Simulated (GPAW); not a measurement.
# Ru chain with two Se atoms in line: one junction, four ways to compute it

The conductance of a Ru chain with two Se atoms in line at zero bias, for electrons of each energy, on one geometry (GPAW), by PBE and DZP basis; PBE and SZP basis; PBE and SZ basis; RPBE and DZP basis. SZ, SZP and DZP are atomic-orbital bases of growing size. The atoms stand where they were built, without relaxation. Both spins are treated alike.

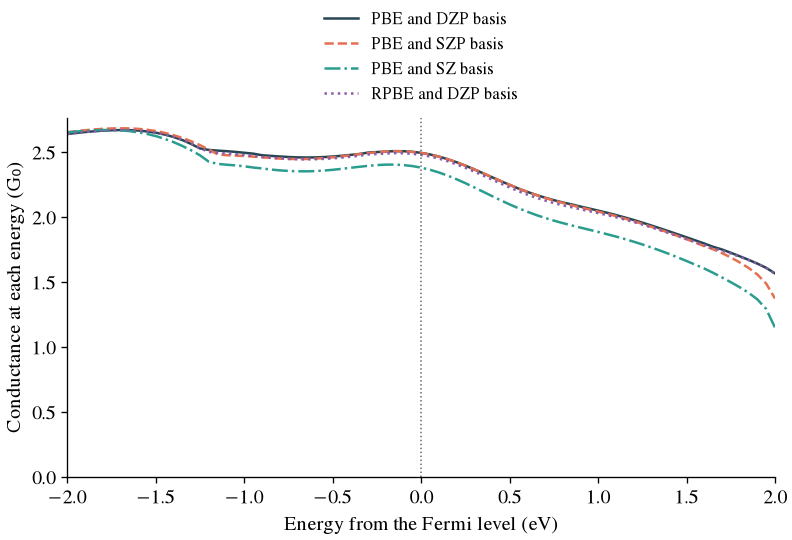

| run | conductance at the Fermi level (G₀ = 2e²/h) |
| --- | --- |
| PBE and DZP basis | 2.49 |
| PBE and SZP basis | 2.49 |
| PBE and SZ basis | 2.38 |
| RPBE and DZP basis | 2.48 |

At the Fermi level the conductances lie within 5 % of each other. Over the whole window the curves differ from the first one by 0.03, 0.14 and 0.01 (root mean square). The largest difference from the first one anywhere in the window is 0.42 G₀.

Wall times in the study that this comes from, which may hold more runs than are used here (GPAW, transmission, Ru7Se, 16 atoms, k-mesh 1×1×2, transverse mesh 1×1), all on 1 thread of Intel Xeon Platinum 8259CL at 2.50GHz (Skylake/Cascade Lake), shared host:

| level | basis | wall time |
| --- | --- | --- |
| PBE, LCAO | dzp | 6 min |
| PBE, LCAO | szp(dzp) | 4.7 min |
| PBE, LCAO | sz(dzp) | 3.4 min |
| RPBE, LCAO | dzp | 6.6 min |
